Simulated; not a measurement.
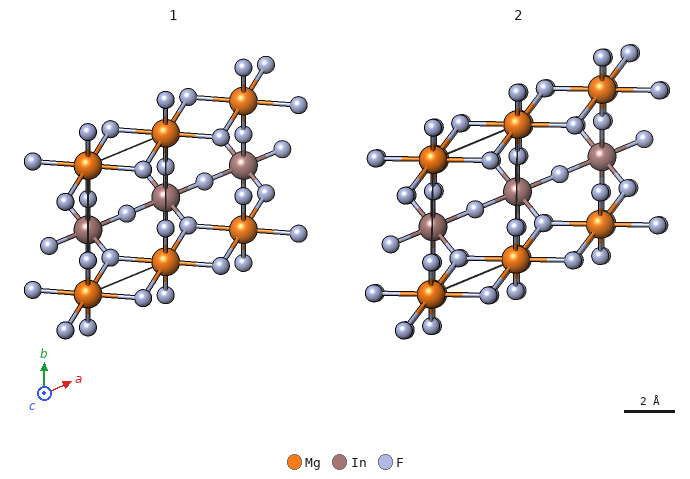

Two geometries of a crystal of MgInF₅ (a generated structure, set up in Immm), drawn at one scale. One is the start of a relaxation, the other its converged end. The picture is a ball-and-stick view of the cell of the calculation, repeated 2 × 1 × 1 with one cell outlined, seen along the c axis.

Computed with an electronic-structure code, DFT, PAW plane waves, r2SCAN. (plane-wave cutoff 500 eV; k-point mesh 6 × 6 × 6; occupations fermi dirac; smearing width 0.1 eV; no spin polarisation; cell and atoms relaxed; at most 40 steps)

**Which geometry has the lower energy?**

Structure 2 is the relaxed one. Over 6 accepted moves (8 points after the start) the energy falls by 558 meV per atom. Largest force component: 8.4 eV/Å at the start, 0.00015 eV/Å at the end. The pressure goes from 43.20 to 0.00 GPa. At 2 points the geometry stayed and the basis and grid were re-selected for the new cell (energy shift of 1.1 meV per atom at most each time). The largest moves relative to the cell, 0.19 Å, are those of F atoms. In and Mg stay in place. Cell: a 3.665 → 3.986 Å (+8.8 %), b = c 5.246 → 5.506 Å (+5.0 %), α 88.5° → 88.8°, β 110.4° → 111.2°, γ 69.6° → 68.8°. Volume +18.5 %. Near-neighbour distances that change, for instance: F–In 1.804 → 2.075 Å, F–In 1.837 → 2.073 Å, F–In 1.832 → 1.993 Å, F–Mg 1.955 → 1.860 Å. Bond angles that change, for instance: Mg–F–Mg 108.1° → 116.9°, F–Mg–F 71.9° → 63.1°, F–Mg–F 108.1° → 116.9°. The space group stays Immm (No. 71). The run took 3.1 min on 1 thread of Intel(R) Xeon(R) Platinum 8375C CPU @ 2.90GHz (Ice Lake), on a shared host, peak memory 0.79 GiB.
